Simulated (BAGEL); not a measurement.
# GeN2H6 (SMILES [NH2][GeH2][NH2]) at PBE0/cc-pVDZ (density fitting with qzvpp-jkfit)

Aim: the energy change on altering one bond length of GeN2H6 at PBE0/cc-pVDZ (density fitting with qzvpp-jkfit), from 2 runs. 

Program for the calculation: BAGEL 1.2.2.

### Step 1. Starting point

GeN2H6 has 9 atoms, charge 0, and is taken as a singlet. SMILES: `[NH2][GeH2][NH2]`. The shape is that of a PBE0-D4/def2-TZVP optimisation. This is one conformer, not always the lowest.

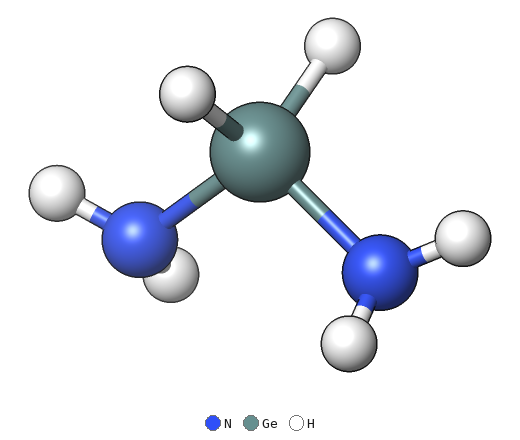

Viewed from a chosen angle; nitrogen blue, germanium teal, hydrogen white.

### Step 2. A single-point energy at PBE0/cc-pVDZ (density fitting with qzvpp-jkfit)

input.json reads:

```json
{ "bagel": [

{
  "title": "molecule",
  "basis": "cc-pvdz.json",
  "df_basis": "qzvpp-jkfit",
  "angstrom": true,
  "geometry": [
    { "atom": "N", "xyz": [      -1.105800,       0.639500,      -0.846000 ] },
    { "atom": "Ge", "xyz": [       0.520900,       0.271500,      -0.087500 ] },
    { "atom": "N", "xyz": [       0.178700,      -1.162400,       1.000600 ] },
    { "atom": "H", "xyz": [      -1.468700,      -0.096700,      -1.435300 ] },
    { "atom": "H", "xyz": [      -1.162400,       1.519600,      -1.337900 ] },
    { "atom": "H", "xyz": [       0.949100,       1.586100,       0.605600 ] },
    { "atom": "H", "xyz": [       1.642800,      -0.204000,      -1.040000 ] },
    { "atom": "H", "xyz": [       0.995600,      -1.630900,       1.365300 ] },
    { "atom": "H", "xyz": [      -0.461700,      -0.969200,       1.758000 ] }
  ]
},

{
  "title": "ks",
  "xc_func": "pbe0"
},

{
  "title": "print",
  "file": "orbitals.molden",
  "orbitals": true
}

]}
```

The basis set cc-pVDZ is read from a file made from the Basis Set Exchange's data (not shown).

The run is started by

```
$ BAGEL_NUM_THREADS=1 BAGEL input.json > input.out
```

Output:

```text
* using 1 threads per process

  ===============================================================
  ===============================================================

  *** Geometry ***

  { "atom" : "N", "xyz" : [     -2.089659,      1.208480,     -1.598708 ] },
  { "atom" : "Ge", "xyz" : [      0.984358,      0.513061,     -0.165351 ] },
  { "atom" : "N", "xyz" : [      0.337694,     -2.196618,      1.890860 ] },
  { "atom" : "H", "xyz" : [     -2.775441,     -0.182737,     -2.712324 ] },
  { "atom" : "H", "xyz" : [     -2.196618,      2.871628,     -2.528265 ] },
  { "atom" : "H", "xyz" : [      1.793539,      2.997295,      1.144418 ] },
  { "atom" : "H", "xyz" : [      3.104442,     -0.385504,     -1.965315 ] },
  { "atom" : "H", "xyz" : [      1.881411,     -3.081954,      2.580043 ] },
  { "atom" : "H", "xyz" : [     -0.872487,     -1.831523,      3.322139 ] },

  Number of auxiliary basis functions:      528

  Since a DF basis is specified, we compute 2- and 3-index integrals:
    o Being stored without compression. Storage requirement is 0.031 GB

  Number of basis functions:       85
  Number of electrons      :       52

    * METHOD: MOLECULE                             0.33

  *** Kohn-Sham DFT ***

    * Removing 15546 points whose weight is below 1.00e-10
    * Grid points: 118608

  === Nuclear Repulsion ===
   215.1071607444

       - DIIS with orbital gradients will be used.

  === KS iteration (pbe0 / cc-pvdz.json) ===
      0      -2165.63175871          0.11209875           0.56
      1      -2093.15592294          0.23650647           0.68
      2      -2149.23781004          0.09411256           0.45
      3      -2087.03236078          0.18769152           0.64
      4      -2178.50464334          0.08335469           0.45
      5      -2134.01441678          0.29999688           0.42
      6      -2137.65539812          0.32812348           0.41
      7      -2131.18602592          0.30204259           0.42
      8      -2165.75484700          0.15878361           0.41
      9      -2185.94017953          0.07990746           0.43
     10      -2186.36658758          0.06820474           0.44
     11      -2189.60596005          0.01397324           0.42
     12      -2189.70085709          0.00341282           0.42
     13      -2189.70636498          0.00098622           0.42
     14      -2189.70712698          0.00017807           0.42
     15      -2189.70714320          0.00004137           0.42
     16      -2189.70714368          0.00003423           0.42
     17      -2189.70714427          0.00001042           0.43
     18      -2189.70714433          0.00000080           0.44
     19      -2189.70714433          0.00000046           0.42
     20      -2189.70714433          0.00000006           0.43
     21      -2189.70714433          0.00000001           0.43
     22      -2189.70714433          0.00000001           0.42
    * SCF iteration converged.

    * Permanent dipole moment:
           (   -0.122899,    -0.066693,     0.020564) a.u.

    * METHOD: KS                                  11.33

    * METHOD: PRINT                                0.03

  ===============================================================
```

Run time: 12 s. Hardware: 1 thread of AMD EPYC 7B13 (Zen 3), shared host; peak memory 0.5 GiB.

### Step 3. The distorted shape at the same level

dft.json reads:

```json
{ "bagel" : [

{
  "title" : "molecule",
  "basis" : "cc-pvdz.json",
  "df_basis" : "qzvpp-jkfit",
  "angstrom" : true,
  "geometry" : [
    { "atom" : "N", "xyz" : [   -0.913705,    0.581547,   -1.073191 ] },
    { "atom" : "Ge", "xyz" : [    0.712995,    0.213547,   -0.314691 ] },
    { "atom" : "N", "xyz" : [    0.370795,   -1.220353,    0.773409 ] },
    { "atom" : "H", "xyz" : [   -1.276605,   -0.154653,   -1.662491 ] },
    { "atom" : "H", "xyz" : [   -0.970305,    1.461647,   -1.565091 ] },
    { "atom" : "H", "xyz" : [    1.141195,    1.528147,    0.378409 ] },
    { "atom" : "H", "xyz" : [    1.834895,   -0.261953,   -1.267191 ] },
    { "atom" : "H", "xyz" : [    1.187695,   -1.688853,    1.138109 ] },
    { "atom" : "H", "xyz" : [   -0.461700,   -0.969200,    1.758000 ] }
  ]
},
{
  "title" : "ks",
  "xc_func" : "pbe0"
},
{
  "title" : "print",
  "file" : "orbitals.molden",
  "orbitals" : true
}

]}
```

The basis set cc-pVDZ is read from a file made from the Basis Set Exchange's data (not shown).

The run is started by

```
$ BAGEL_NUM_THREADS=1 BAGEL dft.json > dft.out
```

Output:

```text
* using 1 threads per process

  ===============================================================
  ===============================================================

  *** Geometry ***

  { "atom" : "N", "xyz" : [     -1.726652,      1.098965,     -2.028037 ] },
  { "atom" : "Ge", "xyz" : [      1.347365,      0.403545,     -0.594680 ] },
  { "atom" : "N", "xyz" : [      0.700701,     -2.306133,      1.461531 ] },
  { "atom" : "H", "xyz" : [     -2.412434,     -0.292252,     -3.141653 ] },
  { "atom" : "H", "xyz" : [     -1.833611,      2.762113,     -2.957593 ] },
  { "atom" : "H", "xyz" : [      2.156546,      2.887779,      0.715089 ] },
  { "atom" : "H", "xyz" : [      3.467449,     -0.495019,     -2.394644 ] },
  { "atom" : "H", "xyz" : [      2.244418,     -3.191470,      2.150714 ] },
  { "atom" : "H", "xyz" : [     -0.872487,     -1.831523,      3.322139 ] },

  Number of auxiliary basis functions:      528

  Since a DF basis is specified, we compute 2- and 3-index integrals:
    o Being stored without compression. Storage requirement is 0.031 GB

  Number of basis functions:       85
  Number of electrons      :       52

    * METHOD: MOLECULE                             0.31

  *** Kohn-Sham DFT ***

    * Removing 15192 points whose weight is below 1.00e-10
    * Grid points: 118962

  === Nuclear Repulsion ===
   213.5440098932

       - DIIS with orbital gradients will be used.

  === KS iteration (pbe0 / cc-pvdz.json) ===
      0      -2165.21348318          0.10893735           0.54
      1      -2084.94577750          0.22898968           0.57
      2      -2151.05032480          0.10348589           0.46
      3      -2138.93131521          0.22632672           0.62
      4      -2178.68043131          0.08356700           0.56
      5      -2186.53016727          0.06230314           0.49
      6      -2188.77282684          0.03802813           0.45
      7      -2189.11221362          0.02892175           0.46
      8      -2189.58019829          0.01193995           0.46
      9      -2189.64029453          0.00648840           0.45
     10      -2189.66431436          0.00162835           0.45
     11      -2189.66585407          0.00030591           0.46
     12      -2189.66590301          0.00005264           0.46
     13      -2189.66590431          0.00001733           0.46
     14      -2189.66590448          0.00000254           0.47
     15      -2189.66590448          0.00000106           0.47
     16      -2189.66590448          0.00000045           0.45
     17      -2189.66590448          0.00000014           0.45
     18      -2189.66590448          0.00000007           0.45
     19      -2189.66590448          0.00000002           0.45
     20      -2189.66590448          0.00000001           0.47
    * SCF iteration converged.

    * Permanent dipole moment:
           (   -0.114701,    -0.079836,     0.018095) a.u.

    * METHOD: KS                                  11.00

    * METHOD: PRINT                                0.03

  ===============================================================
```

Wall time 12 s (1 thread of AMD EPYC 7B13 (Zen 3), shared host); peak memory 0.5 GiB.

### Step 4. Summary of results

Level: PBE0/cc-pVDZ (density fitting with qzvpp-jkfit).

```
                                                         quantity           value
                                        first shape: total energy  -2189.70714 Eh
                                       first shape: dipole moment          0.36 D
                                         first shape: HOMO energy        -6.90 eV
                                         first shape: LUMO energy         1.38 eV
                                       first shape: HOMO–LUMO gap         8.29 eV
                                    distorted shape: total energy  -2189.66590 Eh
                                   distorted shape: dipole moment          0.36 D
                                     distorted shape: HOMO energy        -6.84 eV
                                     distorted shape: LUMO energy         0.49 eV
                                   distorted shape: HOMO–LUMO gap         7.33 eV
energy change with the N3–H9 bond stretched from 1.010 to 1.314 Å        1.122 eV
```

In words: With the N3–H9 bond stretched from 1.010 to 1.314 Å the energy rises by 1.12 eV (26 kcal/mol). The first shape isn't relaxed at this level, so the change isn't measured from a minimum.
